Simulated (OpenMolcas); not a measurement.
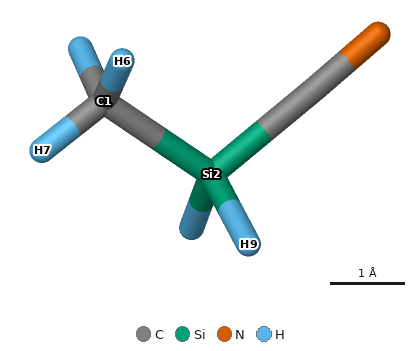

The structure as given in the input (stick view, seen at a tilt; atoms are numbered from 1 in the order of the input). Bond lengths as drawn: C–H 1.09 Å, C–N 1.15 Å, C–Si 1.86 Å and H–Si 1.48 Å.

# Run report: C$_{2}$H$_{5}$NSi (charge +1), single-point calculation (part 1 of 4)

- system: C$_{2}$H$_{5}$NSi, charge +1, multiplicity 2
- method: ROMP2/cc-pVDZ, ROHF (OpenMolcas 26.06)

The geometry is that of the parent species in another charge or spin state. The geometry comes from this level: PBE0-D4/def2-TZVP.

Input
```
&GATEWAY
BasLib = $CurrDir
Coord
9
bohr
C     -1.26989596     1.75952399    -0.94013875
Si    -0.27741180    -1.04804211     0.92275327
C      3.09593831    -1.71983975     0.24528645
N      5.19164458    -2.10213134    -0.20333453
H     -1.04709725     1.40992466    -2.96082289
H     -0.13757206     3.40793209    -0.43425906
H     -3.25391941     2.19283820    -0.56861859
H     -1.68809235    -3.36257867     0.22109796
H     -0.44673126    -0.62512140     3.68553286
Basis = cc-pVDZ
Group = NoSym
&SEWARD
&SCF
UHF
Charge = 1
Spin = 2
Thresholds = 1e-10 1e-07 1e-07 1e-05
PrOrbitals = 1 1
&RASSCF
FileOrb = $Project.UnaOrb
Spin = 2
Nactel = 1 0 0
Inactive = 18
Ras2 = 1
OutOrbitals = Canonical
OrbListing = Nothing
&CASPT2
IPEA = 0.0
Frozen = 8
```

Machine: 1 thread of Intel Xeon (Granite Rapids), 64 GiB of memory available, shared host.

Run as:
```bash
export MOLCAS_MEM=1860
pymolcas job.input > job.log
```

Output
```
--- Start Module: gateway ---

                                              &GATEWAY

                       available to each process: 1.9 GB of memory, 1 thread

 Basis Set     1 Label: C.CC-PVDZ
 Basis set is read from library:.
 basistype.tbl is not found

 Basis Set     2 Label: SI.CC-PVDZ
 Basis set is read from library:.
 basistype.tbl is not found

 Basis Set     3 Label: C.CC-PVDZ
 Basis set is read from library:.
 basistype.tbl is not found

 Basis Set     4 Label: N.CC-PVDZ
 Basis set is read from library:.
 basistype.tbl is not found

 Basis Set     5 Label: H.CC-PVDZ
 Basis set is read from library:.
 basistype.tbl is not found

++    Symmetry information:
      ---------------------

                    Character Table for C1

                             E
                    a        1  x, y, xy, Rz, z, xz, Ry, yz, Rx, I
--

++    Basis set information:
      ----------------------

      Basis set label: C.CC-PVDZ.........

      Electronic valence basis set:
      ------------------
      Associated Effective Charge   6.000000 au
      Associated Actual Charge      6.000000 au
      Nuclear Model: Point charge

      Shell  nPrim  nBasis  Cartesian Spherical Contaminant
         s       9       3        X
         p       4       2        X
         d       1       1                 X

      Basis set label: SI.CC-PVDZ.........

      Electronic valence basis set:
      ------------------
      Associated Effective Charge  14.000000 au
      Associated Actual Charge     14.000000 au
      Nuclear Model: Point charge

      Shell  nPrim  nBasis  Cartesian Spherical Contaminant
         s      12       4        X
         p       8       3        X
         d       1       1                 X

      Basis set label: C.CC-PVDZ.........

      Electronic valence basis set:
      ------------------
      Associated Effective Charge   6.000000 au
      Associated Actual Charge      6.000000 au
      Nuclear Model: Point charge

      Shell  nPrim  nBasis  Cartesian Spherical Contaminant
         s       9       3        X
         p       4       2        X
         d       1       1                 X

      Basis set label: N.CC-PVDZ.........

      Electronic valence basis set:
      ------------------
      Associated Effective Charge   7.000000 au
      Associated Actual Charge      7.000000 au
      Nuclear Model: Point charge

      Shell  nPrim  nBasis  Cartesian Spherical Contaminant
         s       9       3        X
         p       4       2        X
         d       1       1                 X

      Basis set label: H.CC-PVDZ.........

      Electronic valence basis set:
      ------------------
      Associated Effective Charge   1.000000 au
      Associated Actual Charge      1.000000 au
      Nuclear Model: Point charge

      Shell  nPrim  nBasis  Cartesian Spherical Contaminant
         s       4       2        X
         p       1       1        X
--

++    Molecular structure info:
      -------------------------

                    ************************************************
                    **** Cartesian Coordinates / bohr, angstrom ****
                    ************************************************

     Center  Label                x              y              z                     x              y              z
        1      C1              -1.269896       1.759524      -0.940139             -0.672000       0.931100      -0.497500
        2      SI2             -0.277412      -1.048042       0.922753             -0.146800      -0.554600       0.488300
        3      C3               3.095938      -1.719840       0.245286              1.638300      -0.910100       0.129800
        4      N4               5.191645      -2.102131      -0.203335              2.747300      -1.112400      -0.107600
        5      H5              -1.047097       1.409925      -2.960823             -0.554100       0.746100      -1.566800
        6      H6              -0.137572       3.407932      -0.434259             -0.072800       1.803400      -0.229800
        7      H7              -3.253919       2.192838      -0.568619             -1.721900       1.160400      -0.300900
        8      H8              -1.688092      -3.362579       0.221098             -0.893300      -1.779400       0.117000
        9      H9              -0.446731      -0.625121       3.685533             -0.236400      -0.330800       1.950300

                    ***************************************
                    *    InterNuclear Distances / bohr    *
                    ***************************************

               1 C1            2 SI2           3 C3            4 N4            5 H5            6 H6
    1 C1       0.000000
    2 SI2      3.512523        0.000000
    3 C3       5.707163        3.505676        0.000000
    4 N4       7.563516        5.682408        2.177015        0.000000
    5 H5       2.062771        4.660062        6.102402        7.672039        0.000000
    6 H6       2.062843        4.660123        6.100116        7.669073        3.347058        0.000000
    7 H7       2.064494        4.646191        7.502812        9.481970        3.347485        3.347555
    8 H8       5.268709        2.799896        5.058273        7.007114        5.771679        6.976634
    9 H9       5.268868        2.800086        5.058084        7.006863        6.976811        5.773542

               7 H7            8 H8            9 H9
    7 H7       0.000000
    8 H8       5.825644        0.000000
    9 H9       5.824003        4.586606        0.000000

                    *******************************************
                    *    InterNuclear Distances / angstrom    *
                    *******************************************

               1 C1            2 SI2           3 C3            4 N4            5 H5            6 H6
    1 C1       0.000000
    2 SI2      1.858747        0.000000
    3 C3       3.020101        1.855124        0.000000
    4 N4       4.002440        3.007001        1.152026        0.000000
    5 H5       1.091571        2.465999        3.229252        4.059868        0.000000
    6 H6       1.091609        2.466031        3.228042        4.058298        1.771187        0.000000
    7 H7       1.092483        2.458659        3.970317        5.017642        1.771413        1.771450
    8 H8       2.788081        1.481641        2.676723        3.708005        3.054241        3.691876
    9 H9       2.788165        1.481742        2.676623        3.707872        3.691970        3.055227

               7 H7            8 H8            9 H9
    7 H7       0.000000
    8 H8       3.082798        0.000000
    9 H9       3.081929        2.427128        0.000000

                    **************************************
                    *    Valence Bond Angles / degree    *
                    **************************************
                          Atom centers                 Phi
                      5 H5       1 C1       6 H6       108.44
                      5 H5       1 C1       7 H7       108.40
                      6 H6       1 C1       7 H7       108.40
                      8 H8       2 SI2      9 H9       109.98
--

            Nuclear Potential Energy            138.08902896 au

--- Stop Module: gateway /rc=_RC_ALL_IS_WELL_ ---

--- Start Module: seward ---

                                              &SEWARD

                       available to each process: 1.9 GB of memory, 1 thread

               SEWARD will generate:
                  Multipole Moment integrals up to order  2
                  Kinetic Energy integrals
                  Nuclear Attraction integrals (point charge)
                  One-Electron Hamiltonian integrals
                  Velocity integrals
                  Orbital angular momentum around (  1.1296  -0.7777   0.2052 )
                  Velocity quadrupole around (  1.1296  -0.7777   0.2052 )
                  Two-Electron Repulsion integrals

                   Integrals are discarded if absolute value <: 1.00E-14
                   Integral cutoff threshold is set to       <: 1.00E-16

            Nuclear Potential Energy            138.08902896 au

      Basis set specifications :
      Symmetry species         a
      Basis functions           85

--- Stop Module: seward /rc=_RC_ALL_IS_WELL_ ---
--- Module seward spent 1 second ---

--- Start Module: scf ---

                                                &SCF

                       available to each process: 1.9 GB of memory, 1 thread

++    Input section:
      --------------

      Header of the integral files:

      Cartesian coordinates in angstrom:
      -----------------------------------------------------
      No.  Label        X            Y            Z
      -----------------------------------------------------
       1   C1        -0.67200000   0.93110000  -0.49750000
       2   SI2       -0.14680000  -0.55460000   0.48830000
       3   C3         1.63830000  -0.91010000   0.12980000
       4   N4         2.74730000  -1.11240000  -0.10760000
       5   H5        -0.55410000   0.74610000  -1.56680000
       6   H6        -0.07280000   1.80340000  -0.22980000
       7   H7        -1.72190000   1.16040000  -0.30090000
       8   H8        -0.89330000  -1.77940000   0.11700000
       9   H9        -0.23640000  -0.33080000   1.95030000
      -----------------------------------------------------
      Nuclear repulsion energy =  138.08902896
--

++    Orbital specifications:
      -----------------------

      Symmetry species               1
                                     a
      Frozen orbitals                0
      Start temperature = 0.500
      End temperature   = 0.010
      Temperature Factor= 0.460
      Deleted orbitals               0
      Total number of orbitals      85
      Number of basis functions     85
--

      Molecular charge                           1.000

++    Optimization specifications:
      ----------------------------

      SCF Algorithm: Conventional USCF
      D(i)-D(i-1) density differences are used
      Number of density matrices in core                 5
      Maximum number of NDDO SCF iterations            400
      Maximum number of HF SCF iterations              400
      Threshold for SCF energy change             1.00E-10
      Threshold for density matrix                1.00E-07
      Threshold for Fock matrix                   1.00E-07
      Threshold for linear dependence             1.00E-09
      Threshold at which DIIS is turned on        1.50E-01
      Maximum depth in the DIIS procedure                5
      Maximum depth in the BFGS Hessian update          30
      Threshold at which QNR/C2DIIS is turned on  7.50E-02
      Threshold for Norm(delta) (QNR/C2DIIS)      1.00E-05
      All orbitals punched on: UHFORB
--

      Input vectors read from INPORB
      Orbital file label: *Guess orbitals

++ Convergence information
                               UHF SCF        iterations: Energy and convergence statistics

Iter     Tot. SCF        One-elec.       Two-elec.     Energy      Max Dij or  Max Fij      DNorm      TNorm      AccCon     Time
         Energy          Energy          Energy        Change      Delta Norm                                                in Sec.
   1  -414.704755752  -837.648706572   284.854921859   0.00E+00    1.08E-01*   4.27E-01*    1.28E+01   1.33E+02   None         0.
   2  -417.786322269  -838.430621505   282.555270274  -3.08E+00*   1.22E-01*   1.71E-01*    1.62E+01   1.32E+02   EDIIS        0.
   3  -420.535883217  -844.675009099   286.050096920  -2.75E+00*   3.17E-01*   2.70E-01*    1.09E+01   1.34E+02   EDIIS        0.
   4  -420.780533029  -844.516414363   285.646852373  -2.45E-01*   1.45E-01*   2.41E-01*    3.90E+00   1.33E+02   EDIIS        0.
   5  -421.387921231  -844.670793972   285.193843780  -6.07E-01*   2.84E-01*   2.28E-01*    1.91E+00   1.33E+02   EDIIS        0.
   6  -421.473309787  -844.060207358   284.497868610  -8.54E-02*   2.35E-01*   1.51E-01*    2.44E+00   1.33E+02   EDIIS        0.
   7  -421.611593293  -844.756509722   285.055887467  -1.38E-01*   8.07E-02*   5.46E-02*    1.21E+00   1.33E+02   EDIIS        0.
   8  -421.617709238  -844.536984441   284.830246241  -6.12E-03*   8.74E-02*   3.10E-02*    5.82E-01   1.33E+02   EDIIS        0.

       Fermi aufbau procedure completed!
      nOcc(alpha)=   19
      nOcc(beta) =   18

   9  -421.622804140  -844.709860958   284.998027856  -5.09E-03*   4.15E-02*   1.53E-02*    3.26E-01   1.33E+02   c2DIIS       0.
  10  -421.625783225  -844.634225944   284.919413757  -2.98E-03*   5.49E-02*   8.55E-03*    1.20E-01   1.33E+02   QNRc2DIIS    0.
  11  -421.626643828  -844.633192488   284.917519698  -8.61E-04*   2.17E-01*   5.79E-03*    8.48E-02   1.33E+02   QNRc2DIIS    0.
  12  -421.628076194  -844.602066672   284.884961516  -1.43E-03*   2.83E-02*   3.87E-03*    3.27E-01   1.33E+02   QNRc2DIIS    0.
  13  -421.628269391  -844.620229508   284.902931156  -1.93E-04*   8.41E-02*   3.01E-03*    5.60E-02   1.33E+02   QNRc2DIIS    0.
  14  -421.628619953  -844.624152767   284.906503853  -3.51E-04*   9.54E-02*   2.04E-03*    1.37E-01   1.33E+02   QNRc2DIIS    0.
  15  -421.628854654  -844.617040497   284.899156882  -2.35E-04*   1.27E-01*   2.62E-03*    1.38E-01   1.33E+02   QNRc2DIIS    0.
  16  -421.628992617  -844.608596951   284.890575372  -1.38E-04*   8.15E-02*   3.63E-03*    1.84E-01   1.33E+02   QNRc2DIIS    0.
  17  -421.629270555  -844.605792949   284.887493433  -2.78E-04*   4.01E-02*   4.20E-03*    1.25E-01   1.33E+02   QNRc2DIIS    0.
  18  -421.629608966  -844.614717680   284.896079752  -3.38E-04*   3.75E-01*   4.28E-03*    6.42E-02   1.33E+02   QNRc2DIIS    0.
  19  -421.631719534  -844.617251542   284.896503047  -2.11E-03*   7.76E-02*   8.71E-03*    5.91E-01   1.33E+02   QNRc2DIIS    0.
  20  -421.630230968  -844.630355345   284.911095415   1.49E-03*   8.20E-02*   1.07E-02*    1.31E-01   1.33E+02   QNRc2DIIS    0.
  21  -421.631919258  -844.577434600   284.856486380  -1.69E-03*   2.79E-01*   8.29E-03*    1.55E-01   1.33E+02   QNRc2DIIS    0.
  22  -421.634878478  -844.558763266   284.834855827  -2.96E-03*   2.99E-01*   1.05E-02*    4.75E-01   1.33E+02   QNRc2DIIS    0.
  23  -421.637179918  -844.516131334   284.789922454  -2.30E-03*   5.28E-01*   1.12E-02*    4.74E-01   1.33E+02   QNRc2DIIS    0.
  24  -421.635057592  -844.397292744   284.673206190   2.12E-03*   3.88E-01*   2.62E-02*    8.27E-01   1.33E+02   QNRc2DIIS    0.
  25  -421.639696317  -844.525689020   284.796963741  -4.64E-03*   2.62E-01*   9.66E-03*    6.31E-01   1.33E+02   QNRc2DIIS    0.
  26  -421.638253348  -844.609350886   284.882068576   1.44E-03*   4.13E-02*   1.06E-02*    4.46E-01   1.33E+02   QNRc2DIIS    0.
  27  -421.637732996  -844.602835667   284.876073709   5.20E-04*   6.78E-02*   1.11E-02*    6.34E-02   1.33E+02   QNRc2DIIS    0.
  28  -421.636814700  -844.598558455   284.872714793   9.18E-04*   1.04E-01*   1.15E-02*    1.07E-01   1.33E+02   QNRc2DIIS    0.
  29  -421.638148788  -844.597743371   284.870565621  -1.33E-03*   1.09E-01*   1.17E-02*    1.60E-01   1.33E+02   QNRc2DIIS    0.
  30  -421.639695752  -844.567417022   284.838692308  -1.55E-03*   3.99E-01*   1.10E-02*    1.75E-01   1.33E+02   QNRc2DIIS    0.
  31  -421.642811108  -844.561798800   284.829958731  -3.12E-03*   6.38E-02*   4.40E-03*    5.99E-01   1.33E+02   QNRc2DIIS    0.
  32  -421.643342992  -844.538288966   284.805917013  -5.32E-04*   7.13E-02*   1.60E-03*    1.12E-01   1.33E+02   QNRc2DIIS    0.
  33  -421.643527129  -844.550032245   284.817476154  -1.84E-04*   4.20E-02*   1.91E-03*    1.23E-01   1.33E+02   QNRc2DIIS    0.
  34  -421.643591101  -844.537943403   284.805323340  -6.40E-05*   6.22E-02*   1.33E-03*    6.46E-02   1.33E+02   QNRc2DIIS    0.
  35  -421.643546118  -844.550529429   284.817954350   4.50E-05*   5.84E-02*   2.07E-03*    1.00E-01   1.33E+02   QNRc2DIIS    0.
  36  -421.643641698  -844.543111060   284.810440400  -9.56E-05*   9.43E-03*   4.77E-04*    8.95E-02   1.33E+02   QNRc2DIIS    0.
  37  -421.643648574  -844.542556804   284.809879269  -6.88E-06*   3.45E-02*   4.32E-04*    1.46E-02   1.33E+02   QNRc2DIIS    0.
  38  -421.643669297  -844.542732489   284.810034230  -2.07E-05*   1.54E-02*   2.82E-04*    5.45E-02   1.33E+02   QNRc2DIIS    0.
  39  -421.643674205  -844.542241402   284.809538236  -4.91E-06*   9.83E-03*   3.89E-04*    2.44E-02   1.33E+02   QNRc2DIIS    0.
  40  -421.643677822  -844.541161161   284.808454378  -3.62E-06*   5.27E-03*   1.47E-04*    1.64E-02   1.33E+02   QNRc2DIIS    0.
  41  -421.643679284  -844.542026391   284.809318145  -1.46E-06*   4.07E-03*   1.68E-04*    9.05E-03   1.33E+02   QNRc2DIIS    0.
  42  -421.643680097  -844.542191355   284.809482296  -8.13E-07*   4.73E-03*   1.24E-04*    6.92E-03   1.33E+02   QNRc2DIIS    0.
  43  -421.643680856  -844.542870637   284.810160820  -7.58E-07*   3.19E-03*   6.82E-05*    7.99E-03   1.33E+02   QNRc2DIIS    0.
  44  -421.643681220  -844.542715153   284.810004971  -3.65E-07*   3.90E-03*   6.86E-05*    5.16E-03   1.33E+02   QNRc2DIIS    0.
  45  -421.643681603  -844.542649579   284.809939014  -3.83E-07*   5.05E-04*   2.55E-05*    6.47E-03   1.33E+02   QNRc2DIIS    0.
  46  -421.643681628  -844.542393757   284.809683167  -2.42E-08*   3.39E-04*   1.30E-05*    9.70E-04   1.33E+02   QNRc2DIIS    0.
  47  -421.643681636  -844.542448531   284.809737933  -8.56E-09*   1.14E-04*   5.10E-06*    6.60E-04   1.33E+02   QNRc2DIIS    0.
  48  -421.643681638  -844.542478722   284.809768123  -1.39E-09*   5.13E-05*   2.03E-06*    2.67E-04   1.33E+02   QNRc2DIIS    0.
  49  -421.643681638  -844.542480672   284.809770073  -2.73E-10*   1.66E-05*   9.50E-07*    1.15E-04   1.33E+02   QNRc2DIIS    0.
  50  -421.643681638  -844.542480080   284.809769481  -4.37E-11    5.17E-06    6.48E-07*    3.13E-05   1.33E+02   QNRc2DIIS    0.
  51  -421.643681638  -844.542479885   284.809769285  -9.32E-12    3.19E-06    6.48E-07*    8.72E-06   1.33E+02   QNRc2DIIS    0.
  52  -421.643681638  -844.542479807   284.809769208  -5.23E-12    1.19E-06    6.47E-07*    5.17E-06   1.33E+02   QNRc2DIIS    0.
  53  -421.643681638  -844.542480010   284.809769410  -3.41E-13    2.76E-06    6.47E-07*    2.69E-06   1.33E+02   QNRc2DIIS    0.
  54  -421.643681638  -844.542480333   284.809769734   2.84E-12*   5.12E-06    6.47E-07*    5.51E-06   1.33E+02   QNRc2DIIS    0.
  55  -421.643681638  -844.542480153   284.809769554  -7.84E-12    2.05E-06    6.47E-07*    8.34E-06   1.33E+02   QNRc2DIIS    0.
  56  -421.643681638  -844.542480159   284.809769560  -3.07E-12    1.47E-06    6.46E-07*    2.97E-06   1.33E+02   QNRc2DIIS    0.
  57  -421.643681638  -844.542480179   284.809769580  -2.16E-12    1.20E-06    6.46E-07*    2.01E-06   1.33E+02   QNRc2DIIS    0.
  58  -421.643681638  -844.542480207   284.809769607  -1.71E-12    1.40E-06    6.46E-07*    1.57E-06   1.33E+02   QNRc2DIIS    0.
  59  -421.643681638  -844.542480218   284.809769618  -9.09E-13    2.17E-06    6.46E-07*    1.84E-06   1.33E+02   QNRc2DIIS    0.
  60  -421.643681638  -844.542480087   284.809769487  -2.61E-12    1.55E-06    6.45E-07*    2.97E-06   1.33E+02   QNRc2DIIS    0.
```

The OpenMolcas run behind this (9 atoms in its input) needed 42 s of wall time on one thread of Intel Xeon 6975P-C (Granite Rapids). The machine was shared with other jobs.
